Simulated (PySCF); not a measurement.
# C2H5B2F2N (SMILES [BH3-][N+]#CCB(F)F): what the fields show

Input file:

```
{"job": {"kind": "uv", "xc": "PBE0", "basis": "def2-SVPD", "nstates": 6, "ntriplets": 2}, "charge": 0, "multiplicity": 1}
B      2.494873     0.653840     0.173374
N      1.147383     0.092388     0.226754
C      0.090036    -0.360473     0.260342
C     -1.234591    -0.920687     0.274336
B     -2.379930     0.132739    -0.078135
F     -3.476963    -0.237651    -0.694661
F     -2.323789     1.398377     0.244929
H      3.039853     0.299516     1.172181
H      2.348572     1.834643     0.113592
H      2.989936     0.197169    -0.810617
H     -1.269069    -1.765881    -0.419662
H     -1.425113    -1.324665     1.276260
```

Command:

```sh
OMP_NUM_THREADS=1 python probes_run.py task.json out
```

Geometry: GFN2-xTB.

All numbers below come from PBE0/def2-SVPD, SCF density, gas phase (PySCF 2.14.0).

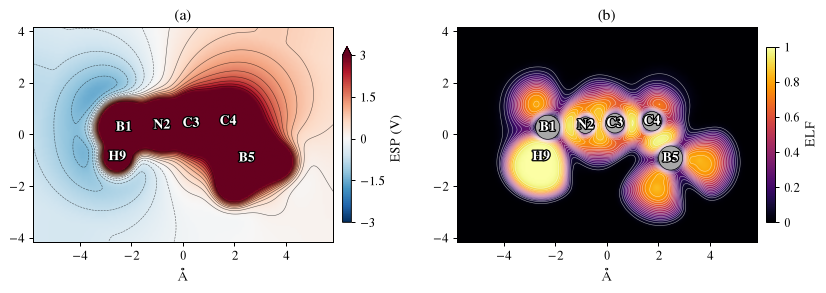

Figure 1. (a) electrostatic potential; (b) electron localisation function on the plane of atoms C3, C4 and B5. Grey discs cover the atomic cores in the ELF map.

What do the fields say about this system?

Answer. The plane passes through B, N, C and H nuclei. C–N (1.15 Å): the ELF peaks at about 0.85 between the atoms: a short, multiple covalent bond. C–C (1.44 Å): the ELF peaks at about 0.95 between the atoms: localised, covalent bonding. B–N (1.46 Å): the ELF peaks at about 0.95 between the atoms (a shared but strongly polarised pair). C–B (1.60 Å): the ELF peaks at about 1 between the atoms, as expected for localised, covalent bonding. B–H (1.19 Å): the ELF climbs to about 1 towards the hydrogen, as it does in any bond to H; a covalent bond by its length. The ELF also peaks beside F7, away from the bonds: lone-pair regions. In this plane, outside the dense part of the molecule, the potential is most negative (−1.5 V) near H8, which lies off the plane.

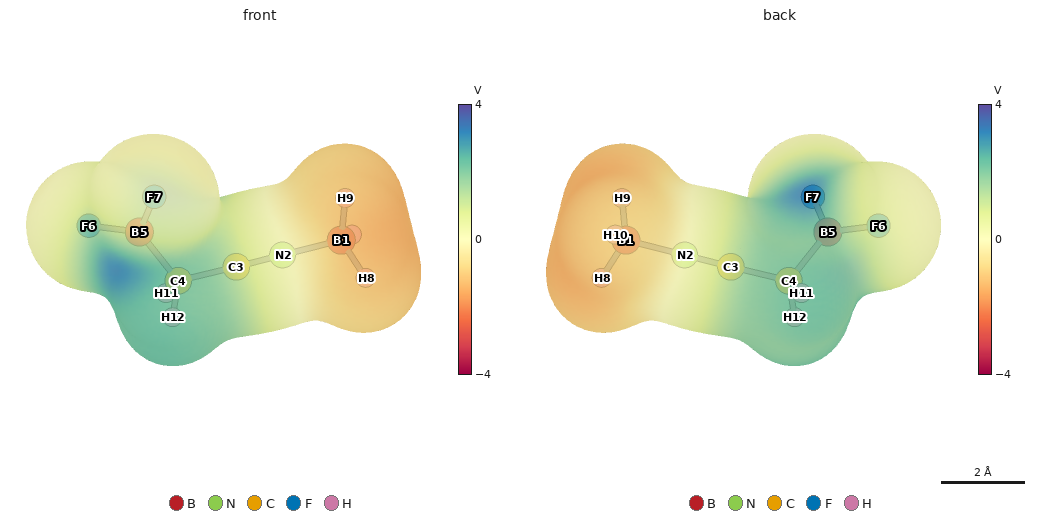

Figure 2. The molecular electrostatic potential painted on the density surface at 0.002 e/bohr³, seen from the front and from behind; the colour scale runs from red (negative) to blue (positive).

Describe the electrostatic potential map.

Answer. The most negative region (about −1.5 V) lies over H9, the most positive (about +3.1 V) over B5.

How polar is the molecule by this calculation?

Answer. Its dipole moment is 6.43 D.

Run time: the TDDFT PBE0/def2-SVPD run behind this (12 atoms in its input) took 25 s (wall time) on one thread of Arm Neoverse V2, with a peak memory of 0.74 GiB. The host was shared with other jobs.
